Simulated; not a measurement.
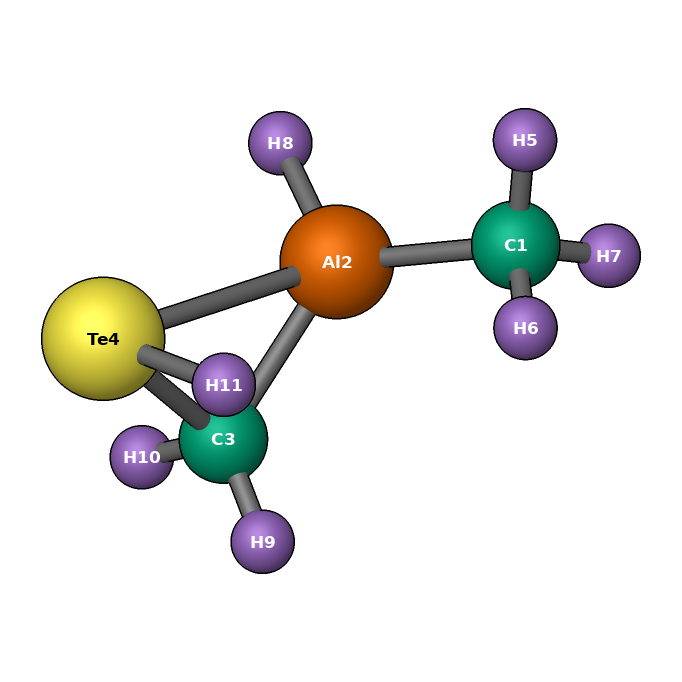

The questions are on Mulliken charges. The computed structure is the end point of a PBE0-D4/def2-TZVP optimisation. No frequency run is at hand to confirm it as a minimum. Method: RKS PBE0-D4/def2-TZVP, core potentials on Te.

List the Mulliken charges.

| atom | value (e) |
| --- | --- |
| C1 | −0.61 |
| Al2 | 0.42 |
| C3 | −0.50 |
| Te4 | 0.00 |
| H5 | 0.14 |
| H6 | 0.13 |
| H7 | 0.14 |
| H8 | −0.12 |
| H9 | 0.16 |
| H10 | 0.16 |
| H11 | 0.07 |

Mulliken values depend strongly on the basis set and can even reverse the polarity of a bond.

The PBE0-D4/def2-TZVP relaxation behind this (11 atoms in its input) took 32 s on 4 threads of Arm Neoverse V1. The host was shared with other jobs. The program was a development build.
